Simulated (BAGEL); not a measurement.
**C2H2Cl2 (trans-1,2-dichloroethylene) at HF/6-31G(d) (density fitting with qzvpp-jkfit, spherical functions)**

What is the vertical electron affinity of C2H2Cl2 (trans-1,2-dichloroethylene) at HF/6-31G* (density fitting with qzvpp-jkfit, spherical functions)? 

The results are computed with BAGEL 1.2.2.

## Step 1: The system as given

C2H2Cl2: 6 atoms, total charge 0, spin state singlet. SMILES: `Cl/C=C/Cl`. The shape is that of a GFN2-xTB optimisation.

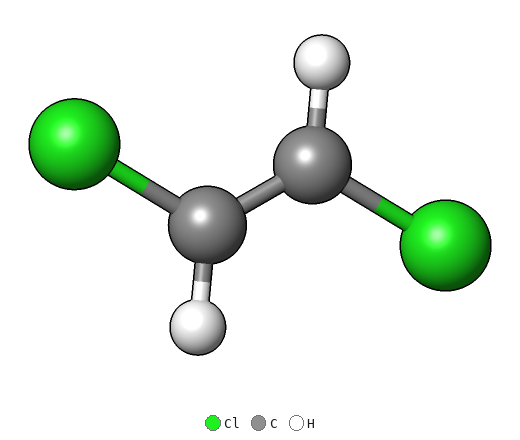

The structure, seen from a chosen angle (chlorine green, carbon grey, hydrogen white).

## Step 2: A single-point energy at HF/6-31G(d) (density fitting with qzvpp-jkfit, spherical functions)

input.json

```json
{ "bagel" : [

{
  "title" : "molecule",
  "basis" : "6-31gs.json",
  "df_basis" : "qzvpp-jkfit",
  "angstrom" : "true",
  "geometry" : [
    { "atom" : "Cl", "xyz" : [    1.724330,   -0.267400,    1.227460 ] },
    { "atom" : "C", "xyz" : [    0.613450,   -0.236580,   -0.075860 ] },
    { "atom" : "C", "xyz" : [   -0.613700,    0.235980,    0.074770 ] },
    { "atom" : "Cl", "xyz" : [   -1.726040,    0.268860,   -1.226520 ] },
    { "atom" : "H", "xyz" : [    0.998250,   -0.625760,   -1.005100 ] },
    { "atom" : "H", "xyz" : [   -0.996290,    0.624890,    1.005260 ] }
  ]
},
{ "title" : "hf" },
{ "title" : "print", "file" : "orbitals.molden", "orbitals" : "true" }

]}
```

The basis set 6-31G* is read from a file made from the Basis Set Exchange's data (not shown).

The run is started by

```bash
BAGEL_NUM_THREADS=1 BAGEL input.json > input.out
```

The log of the run:

```text
* using 1 threads per process

  ===============================================================
  ===============================================================

  *** Geometry ***

  { "atom" : "Cl", "xyz" : [      3.258511,     -0.505313,      2.319563 ] },
  { "atom" : "C", "xyz" : [      1.159252,     -0.447071,     -0.143355 ] },
  { "atom" : "C", "xyz" : [     -1.159725,      0.445938,      0.141295 ] },
  { "atom" : "Cl", "xyz" : [     -3.261743,      0.508072,     -2.317787 ] },
  { "atom" : "H", "xyz" : [      1.886419,     -1.182515,     -1.899364 ] },
  { "atom" : "H", "xyz" : [     -1.882715,      1.180871,      1.899666 ] },

  Number of auxiliary basis functions:      442

  Since a DF basis is specified, we compute 2- and 3-index integrals:
    o Being stored without compression. Storage requirement is 0.016 GB

  Number of basis functions:       68
  Number of electrons      :       48

    * METHOD: MOLECULE                             0.19

  *** RHF ***

  === Nuclear Repulsion ===
   176.8063191100

      * DIIS with orbital gradients will be used.

  === RHF iteration (6-31gs.json) ===
      0       -995.77776336          0.00980719           0.05
      1       -995.82171392          0.00262991           0.05
      2       -995.82547473          0.00103203           0.05
      3       -995.82602037          0.00025348           0.05
      4       -995.82606753          0.00007488           0.05
      5       -995.82607446          0.00001359           0.05
      6       -995.82607467          0.00000285           0.05
      7       -995.82607468          0.00000084           0.05
      8       -995.82607468          0.00000021           0.05
      9       -995.82607468          0.00000008           0.05
     10       -995.82607468          0.00000004           0.05
     11       -995.82607468          0.00000001           0.05
    * SCF iteration converged.

    * Permanent dipole moment:
           (    0.000357,     0.000319,     0.001382) a.u.

    * METHOD: HF                                   0.69

    * METHOD: PRINT                                0.01

  ===============================================================
```

Wall time 1 s (1 thread of Arm Neoverse V1, shared host); peak memory 0.093 GiB.

## Step 3: The doublet anion, same level

hf.json

```json
{ "bagel" : [

{
  "title" : "molecule",
  "basis" : "6-31gs.json",
  "df_basis" : "qzvpp-jkfit",
  "angstrom" : true,
  "geometry" : [
    { "atom" : "Cl", "xyz" : [    1.724330,   -0.267400,    1.227460 ] },
    { "atom" : "C", "xyz" : [    0.613450,   -0.236580,   -0.075860 ] },
    { "atom" : "C", "xyz" : [   -0.613700,    0.235980,    0.074770 ] },
    { "atom" : "Cl", "xyz" : [   -1.726040,    0.268860,   -1.226520 ] },
    { "atom" : "H", "xyz" : [    0.998250,   -0.625760,   -1.005100 ] },
    { "atom" : "H", "xyz" : [   -0.996290,    0.624890,    1.005260 ] }
  ]
},
{ "title" : "uhf", "charge" : -1, "nopen" : 1 },
{ "title" : "print", "file" : "orbitals.molden", "orbitals" : true }

]}
```

The basis set 6-31G* is read from a file made from the Basis Set Exchange's data (not shown).

The run is started by

```bash
BAGEL_NUM_THREADS=1 BAGEL hf.json > hf.out
```

The log of the run:

```text
* using 1 threads per process

  ===============================================================
  ===============================================================

  *** Geometry ***

  { "atom" : "Cl", "xyz" : [      3.258511,     -0.505313,      2.319563 ] },
  { "atom" : "C", "xyz" : [      1.159252,     -0.447071,     -0.143355 ] },
  { "atom" : "C", "xyz" : [     -1.159725,      0.445938,      0.141295 ] },
  { "atom" : "Cl", "xyz" : [     -3.261743,      0.508072,     -2.317787 ] },
  { "atom" : "H", "xyz" : [      1.886419,     -1.182515,     -1.899364 ] },
  { "atom" : "H", "xyz" : [     -1.882715,      1.180871,      1.899666 ] },

  Number of auxiliary basis functions:      442

  Since a DF basis is specified, we compute 2- and 3-index integrals:
    o Being stored without compression. Storage requirement is 0.016 GB

  Number of basis functions:       68
  Number of electrons      :       48

    * METHOD: MOLECULE                             0.19

  *** Open-shell HF ***

  === Nuclear Repulsion ===
   176.8063191100

      * DIIS with orbital gradients will be used.

  === UHF iteration (6-31gs.json) ===
      0       -995.64763136          0.02572804           0.10
      1       -995.72084590          0.01094146           0.10
      2       -995.73116843          0.00579206           0.10
      3       -995.73452682          0.00083663           0.10
      4       -995.73491101          0.00023538           0.10
      5       -995.73500581          0.00015786           0.10
      6       -995.73510705          0.00011346           0.10
      7       -995.73517885          0.00006514           0.10
      8       -995.73520719          0.00001777           0.10
      9       -995.73521161          0.00000661           0.10
     10       -995.73521313          0.00000425           0.10
     11       -995.73521390          0.00000136           0.10
     12       -995.73521396          0.00000067           0.10
     13       -995.73521399          0.00000025           0.10
     14       -995.73521399          0.00000010           0.10
     15       -995.73521399          0.00000005           0.10
     16       -995.73521399          0.00000003           0.10
     17       -995.73521399          0.00000002           0.10
     18       -995.73521399          0.00000001           0.10
     19       -995.73521399          0.00000001           0.10
    * SCF iteration converged.

    * S^2 (UHF) is 0.7643

    * Permanent dipole moment:
           (    0.000749,    -0.000545,     0.000789) a.u.

    * METHOD: UHF                                  2.13

    * METHOD: PRINT                                0.01

  ===============================================================
```

Wall time 2.5 s (1 thread of Arm Neoverse V1, shared host); peak memory 0.093 GiB.

## Step 4: Summary of results

At HF/6-31G* (density fitting with qzvpp-jkfit, spherical functions):

| quantity | value |
| --- | --- |
| singlet C2H2Cl2: total energy | -995.82607 Eh |
| singlet C2H2Cl2: dipole moment | 0.00 D |
| singlet C2H2Cl2: HOMO energy | -9.94 eV |
| singlet C2H2Cl2: LUMO energy | 3.73 eV |
| singlet C2H2Cl2: HOMO–LUMO gap | 13.66 eV |
| doublet anion: total energy | -995.73521 Eh |
| doublet anion: ⟨S²⟩ | 0.764 |
| vertical electron affinity (to the doublet anion) | -2.472 eV |

The anion lies 2.47 eV (239 kJ/mol) above the neutral: the electron isn't bound at this level, and such a value depends on the basis. Without diffuse functions anions come out too high. Hartree–Fock misses the correlation that binds many anions.
